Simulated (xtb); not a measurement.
# Run report: Ge2H4O4, calculation of the molecule and its ions

Ge2H4O4 (Ge2(OH)4), computed with GFN2-xTB (xtb 6.7.1 later snapshot).

The geometry was optimised with GFN2-xTB.

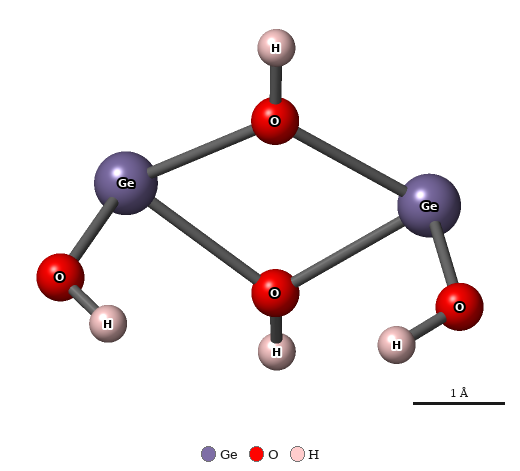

**Figure 1.** The structure (ball-and-stick view, seen at a tilt). Sticks mark near contacts. Bond lengths as drawn: Ge–O 1.77 to 2.10 Å and H–O 0.95 to 0.96 Å.

## The input (mol.xyz)
```
10
start
Ge     1.696696     0.342943     0.787699
O      1.300823     1.958730     0.188684
O     -0.239416    -0.245701     1.366691
Ge    -0.859631    -1.696473    -0.026244
O     -2.063783    -0.725450    -0.882852
O      0.870315    -0.774512    -0.792758
H      0.487877     2.147393    -0.274868
H     -0.602445    -0.141175     2.244846
H     -1.943650     0.206900    -1.049170
H      1.353224    -1.072666    -1.562027
```

Run on 1 thread of Arm Neoverse N1, 24 GiB of memory available, shared host.

Run as:
```bash
xtb --acc 0.001 --gfn 2 --vipea -P 1 -- mol.xyz | tee run.log
```

## Log
```
* xtb version 6.7.1
   ID    Z sym.   atoms
    1   32 Ge     1, 4
    2    8 O      2, 3, 5, 6
    3    1 H      7-10

           -------------------------------------------------
          |                Calculation Setup                |
           -------------------------------------------------

          program call               : xtb --acc 0.001 --gfn 2 --vipea -P 1 -- mol.xyz
          coordinate file            : mol.xyz
          omp threads                :                     1

           -------------------------------------------------
          |                 G F N 2 - x T B                 |
           -------------------------------------------------

      * Hamiltonian:
        H0-scaling (s, p, d)           1.850000    2.230000    2.230000
        zeta-weighting                 0.500000
      * Dispersion:
        s8                             2.700000
        a1                             0.520000
        a2                             5.000000
        s9                             5.000000
      * Repulsion:
        kExp                           1.500000    1.000000
        rExp                           1.000000
      * Coulomb:
        alpha                          2.000000
        third order                    shell-resolved
        anisotropic                    true
        a3                             3.000000
        a5                             4.000000
        cn-shift                       1.200000
        cn-exp                         4.000000
        max-rad                        5.000000

          ...................................................
          :                      SETUP                      :
          :.................................................:
          :  # basis functions                  40          :
          :  # atomic orbitals                  38          :
          :  # shells                           18          :
          :  # electrons                        36          :
          :  max. iterations                   250          :
          :  Hamiltonian                  GFN2-xTB          :
          :  restarted?                      false          :
          :  GBSA solvation                  false          :
          :  PC potential                    false          :
          :  electronic temp.          300.0000000     K    :
          :  accuracy                    0.0010000          :
          :  -> integral cutoff          0.5500000E+02      :
          :  -> integral neglect         0.1000000E-10      :
          :  -> SCF convergence          0.1000000E-08 Eh   :
          :  -> wf. convergence          0.1000000E-06 e    :
          :  Broyden damping             0.4000000          :
          :  net charge                          0          :
          :  unpaired electrons                  0          :
          ...................................................

 iter      E             dE          RMSdq      gap      omega  full diag
   1    -21.7594858 -0.217595E+02  0.138E+01    3.50       0.0  T
   2    -22.2243253 -0.464840E+00  0.925E+00    6.01       1.0  T
   3    -22.4593088 -0.234983E+00  0.477E+00    5.53       1.0  T
   4    -22.3997368  0.595719E-01  0.392E+00    4.89       1.0  T
   5    -22.4637084 -0.639715E-01  0.553E-01    5.56       1.0  T
   6    -22.4638336 -0.125246E-03  0.149E-01    5.62       1.0  T
   7    -22.4640083 -0.174662E-03  0.635E-02    5.60       1.0  T
   8    -22.4640071  0.121341E-05  0.170E-02    5.60       1.9  T
   9    -22.4640103 -0.319718E-05  0.487E-03    5.60       6.5  T
  10    -22.4640104 -0.168593E-06  0.320E-03    5.59       9.9  T
  11    -22.4640105 -0.516560E-07  0.454E-04    5.59      69.6  T
  12    -22.4640105 -0.986766E-09  0.101E-04    5.59     313.3  T
  13    -22.4640105 -0.591065E-10  0.427E-05    5.59     740.0  T
  14    -22.4640105  0.706990E-12  0.271E-05    5.59    1168.5  T
  15    -22.4640105 -0.147082E-11  0.325E-06    5.59    9736.7  T
  16    -22.4640105 -0.113687E-12  0.283E-07    5.59  100000.0  T
  17    -22.4640105  0.284217E-13  0.469E-08    5.59  100000.0  T

   *** convergence criteria satisfied after 17 iterations ***

         #    Occupation            Energy/Eh            Energy/eV
      -------------------------------------------------------------
         1        2.0000           -0.6712379             -18.2653
       ...           ...                  ...                  ...
        12        2.0000           -0.4669808             -12.7072
        13        2.0000           -0.4478498             -12.1866
        14        2.0000           -0.4426882             -12.0462
        15        2.0000           -0.4365439             -11.8790
        16        2.0000           -0.4362933             -11.8721
        17        2.0000           -0.4074756             -11.0880
        18        2.0000           -0.4038673             -10.9898 (HOMO)
        19                         -0.1982785              -5.3954 (LUMO)
        20                         -0.1676669              -4.5624
        21                         -0.1557317              -4.2377
        22                         -0.1167951              -3.1782
        23                         -0.0670089              -1.8234
       ...                                ...                  ...
        38                          0.8115580              22.0836
      -------------------------------------------------------------
                  HL-Gap            0.2055888 Eh            5.5944 eV
             Fermi-level           -0.3010729 Eh           -8.1926 eV

 SCC (total)                   0 d,  0 h,  0 min,  0.013 sec
 SCC setup                      ...        0 min,  0.000 sec (  0.732%)
 Dispersion                     ...        0 min,  0.000 sec (  0.404%)
 classical contributions        ...        0 min,  0.000 sec (  0.078%)
 integral evaluation            ...        0 min,  0.002 sec ( 11.670%)
 iterations                     ...        0 min,  0.008 sec ( 62.847%)
 molecular gradient             ...        0 min,  0.003 sec ( 23.363%)
 printout                       ...        0 min,  0.000 sec (  0.786%)

         :::::::::::::::::::::::::::::::::::::::::::::::::::::
         ::                     SUMMARY                     ::
         :::::::::::::::::::::::::::::::::::::::::::::::::::::
         :: total energy             -22.386399210116 Eh    ::
         :: gradient norm              0.000022036792 Eh/a0 ::
         :: HOMO-LUMO gap              5.594356038896 eV    ::
         ::.................................................::
         :: SCC energy               -22.463999618537 Eh    ::
         :: -> isotropic ES            0.067310179882 Eh    ::
         :: -> anisotropic ES         -0.006654721059 Eh    ::
         :: -> anisotropic XC         -0.001152957119 Eh    ::
         :: -> dispersion             -0.007465765803 Eh    ::
         :: repulsion energy           0.077600408421 Eh    ::
         :: add. restraining           0.000000000000 Eh    ::
         :: total charge              -0.000000000000 e     ::
         :::::::::::::::::::::::::::::::::::::::::::::::::::::

           -------------------------------------------------
          |        vertical delta SCC IP calculation        |
           -------------------------------------------------

 iter      E             dE          RMSdq      gap      omega  full diag
   1    -21.9303074 -0.219303E+02  0.275E+00    5.59       0.0  T
   2    -21.9232200  0.708737E-02  0.277E+00    5.41       1.0  T
   3    -21.9450479 -0.218279E-01  0.182E+00    5.70       1.0  T
   4    -21.9282629  0.167850E-01  0.181E+00    5.72       1.0  T
   5    -21.9020228  0.262401E-01  0.239E+00    5.57       1.0  T
   6    -21.9472027 -0.451799E-01  0.668E-01    5.72       1.0  T
   7    -21.9484041 -0.120140E-02  0.464E-01    5.77       1.0  T
   8    -21.9485062 -0.102157E-03  0.443E-01    5.75       1.0  T
   9    -21.9491247 -0.618412E-03  0.265E-01    5.75       1.0  T
  10    -21.9491033  0.213336E-04  0.274E-01    5.75       1.0  T
  11    -21.9495226 -0.419271E-03  0.110E-01    5.75       1.0  T
  12    -21.9495803 -0.577497E-04  0.342E-02    5.75       1.0  T
  13    -21.9495819 -0.155089E-05  0.299E-02    5.75       1.1  T
  14    -21.9495871 -0.521837E-05  0.578E-03    5.75       5.5  T
  15    -21.9495873 -0.191734E-06  0.111E-03    5.75      28.4  T
  16    -21.9495873 -0.176676E-08  0.807E-04    5.75      39.2  T
  17    -21.9495873 -0.364844E-08  0.317E-05    5.75     998.5  T
  18    -21.9495873 -0.413891E-11  0.157E-05    5.75    2018.9  T
  19    -21.9495873  0.928679E-11  0.421E-05    5.75     751.2  T
  20    -21.9495873 -0.641620E-11  0.243E-05    5.75    1300.8  T
  21    -21.9495873 -0.359890E-11  0.940E-07    5.75   33653.0  T
  22    -21.9495873  0.355271E-14  0.125E-06    5.75   25241.7  T
  23    -21.9495873 -0.284217E-13  0.399E-07    5.75   79236.9  T
     SCC iter.                  ...        0 min,  0.010 sec
     gradient                   ...        0 min,  0.003 sec
------------------------------------------------------------------------
empirical IP shift (eV):    4.8455
delta SCC IP (eV):    9.1527
------------------------------------------------------------------------
           -------------------------------------------------
          |        vertical delta SCC EA calculation        |
           -------------------------------------------------

 iter      E             dE          RMSdq      gap      omega  full diag
   1    -22.4588297 -0.224588E+02  0.743E+00    0.74       0.0  T
   2    -22.5356866 -0.768570E-01  0.760E+00    0.91       1.0  T
   3    -22.5454099 -0.972322E-02  0.621E+00    0.92       1.0  T
   4    -22.5498164 -0.440659E-02  0.104E+00    1.00       1.0  T
   5    -22.5323642  0.174522E-01  0.233E+00    1.06       1.0  T
   6    -22.5523844 -0.200202E-01  0.218E-01    0.98       1.0  T
   7    -22.5524714 -0.869523E-04  0.810E-02    0.98       1.0  T
   8    -22.5524790 -0.765200E-05  0.152E-02    0.98       2.1  T
   9    -22.5524796 -0.543793E-06  0.848E-03    0.98       3.7  T
  10    -22.5524797 -0.144465E-06  0.320E-03    0.98       9.9  T
  11    -22.5524797 -0.259423E-07  0.119E-03    0.98      26.5  T
  12    -22.5524797 -0.370563E-08  0.678E-04    0.98      46.7  T
  13    -22.5524797 -0.128507E-08  0.114E-04    0.98     278.0  T
  14    -22.5524797 -0.428706E-10  0.887E-06    0.98    3564.4  T
  15    -22.5524797 -0.191847E-12  0.320E-06    0.98    9878.6  T
  16    -22.5524797 -0.781597E-13  0.975E-07    0.98   32439.9  T
  17    -22.5524797  0.355271E-13  0.822E-08    0.98  100000.0  T
     SCC iter.                  ...        0 min,  0.008 sec
     gradient                   ...        0 min,  0.003 sec
------------------------------------------------------------------------
empirical EA shift (eV):    4.8455
delta SCC EA (eV):   -2.4381
------------------------------------------------------------------------
           -------------------------------------------------
          |                Property Printout                |
           -------------------------------------------------

    * Orbital Energies and Occupations

         #    Occupation            Energy/Eh            Energy/eV
      -------------------------------------------------------------
         1        2.0000           -0.4621780             -12.5765
       ...           ...                  ...                  ...
         7        2.0000           -0.3485877              -9.4856
         8        2.0000           -0.3261548              -8.8751
         9        2.0000           -0.3125341              -8.5045
        10        2.0000           -0.2804810              -7.6323
        11        2.0000           -0.2665868              -7.2542
        12        2.0000           -0.2548078              -6.9337
        13        2.0000           -0.2443017              -6.6478
        14        2.0000           -0.2392743              -6.5110
        15        2.0000           -0.2340113              -6.3678
        16        2.0000           -0.2291405              -6.2352
        17        2.0000           -0.1946787              -5.2975
        18        2.0000           -0.1830207              -4.9802
        19        1.0000            0.0216835               0.5900 (HOMO)
        20                          0.0577425               1.5713 (LUMO)
        21                          0.0638306               1.7369
        22                          0.1066974               2.9034
        23                          0.1565878               4.2610
        24                          0.2017167               5.4890
        25                          0.3081573               8.3854
        26                          0.3360008               9.1430
        27                          0.3379535               9.1962
        28                          0.3509991               9.5512
        29                          0.3625409               9.8652
        30                          0.3942867              10.7291
       ...                                ...                  ...
        38                          1.0438141              28.4036
      -------------------------------------------------------------
                  HL-Gap            0.0360590 Eh            0.9812 eV
             Fermi-level           -0.0204782 Eh           -0.5572 eV

     #   Z          covCN         q      C6AA      α(0)
     1  32          2.095     0.224   248.113    32.765
     2   8          1.585    -0.600    25.212     6.776
     3   8          2.075    -0.576    24.539     6.690
     4  32          2.095     0.224   248.116    32.765
     5   8          1.585    -0.600    25.213     6.776
     6   8          2.075    -0.576    24.539     6.690
     7   1          0.807     0.243     0.921     1.507
     8   1          0.806     0.210     1.070     1.625
     9   1          0.807     0.243     0.921     1.507
    10   1          0.806     0.210     1.070     1.625

 Mol. C6AA /au·bohr⁶  :       2960.310863
 Mol. C8AA /au·bohr⁸  :     159959.043771
 Mol. α(0) /au        :         98.725167

Wiberg/Mayer (AO) data.
largest (>0.10) Wiberg bond orders for each atom

 ---------------------------------------------------------------------------
     #   Z sym  total        # sym  WBO       # sym  WBO       # sym  WBO
 ---------------------------------------------------------------------------
     1  32      2.484 --     2      1.046     6      0.530     3      0.530
                             4      0.328
     2   8      2.000 --     1      1.046     7      0.916
     3   8      2.028 --     8      0.931     4      0.530     1      0.530
     4  32      2.484 --     5      1.046     3      0.530     6      0.530
                             1      0.328
     5   8      2.000 --     4      1.046     9      0.916
     6   8      2.028 --    10      0.931     1      0.530     4      0.530
     7   1      0.941 --     2      0.916
     8   1      0.956 --     3      0.931
     9   1      0.941 --     5      0.916
    10   1      0.956 --     6      0.931
 ---------------------------------------------------------------------------

Topologies differ in total number of bonds
Writing topology from bond orders to xtbtopo.mol

molecular dipole:
                 x           y           z       tot (Debye)
 q only:        0.162      -0.261       0.148
   full:       -0.418       0.677      -0.380       2.240
molecular quadrupole (traceless):
                xx          xy          yy          xz          yz          zz
 q only:       -4.828      -9.353      -0.310      -3.289      -3.254       5.138
  q+dip:       -8.800     -15.607      -3.019      -8.601      -3.516      11.820
   full:       -7.170     -12.529      -2.771      -7.338      -2.556       9.941

           -------------------------------------------------
          | TOTAL ENERGY              -22.474868465952 Eh   |
          | GRADIENT NORM               0.073598132551 Eh/α |
          | HOMO-LUMO GAP               0.981214108793 eV   |
           -------------------------------------------------

------------------------------------------------------------------------
------------------------------------------------------------------------
 total:
 *  cpu-time:     0 d,  0 h,  0 min,  0.051 sec
 * ratio c/w:     0.999 speedup
 SCF:
 *  cpu-time:     0 d,  0 h,  0 min,  0.040 sec
 * ratio c/w:     0.999 speedup
```

## Standard error
```
normal termination of xtb
```

## Key numbers

```json
{"quantity": "outcome", "value": "converged"}
{"quantity": "electrons treated", "value": "36"}
{"quantity": "total energy", "value": "−22.386399 hartree"}
{"quantity": "dispersion energy", "value": "−0.007466 hartree"}
{"quantity": "basis functions", "value": "40"}
{"quantity": "peak memory", "value": "0.074 GiB"}
```
